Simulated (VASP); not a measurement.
# Band structure of 1T-MgI₂ monolayer

1T-MgI₂ monolayer, a = 4.130 Å in the plane. These bands were taken from a PBE calculation by VASP (a plane-wave cutoff of 350 eV and 9 × 9 × 1 k-points). Dots are the computed points. Zero is the top of the valence band.

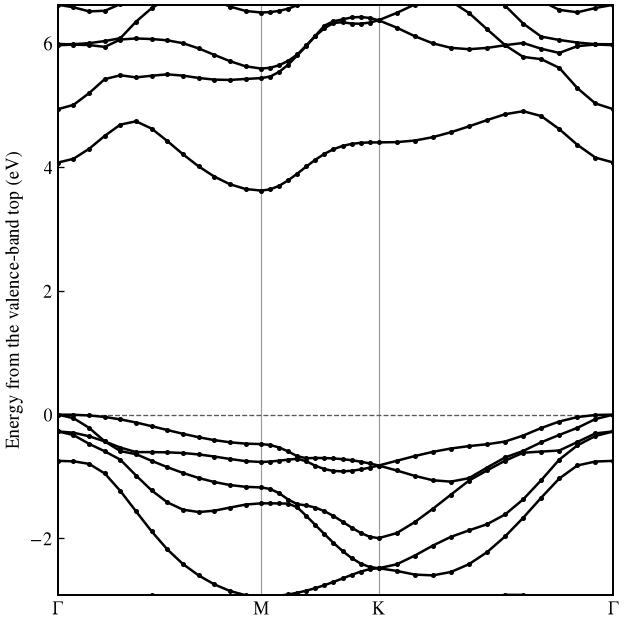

Along this path the valence-band top lies at Γ and the conduction-band bottom at M. That makes an indirect gap of 3.62 eV. Vertical transitions start at 4.07 eV, at Γ. PBE as a rule gives too small a gap, so the measured one is probably larger. Spin–orbit coupling is left out.

Measured cost: 18 s on 4 MPI ranks of AMD EPYC 7R43 (Zen 3), shared host (VASP, SCF and bands, PBE+D3(BJ), MgI2, 3 atoms, k-mesh 9×9×1, cutoff 350 eV).
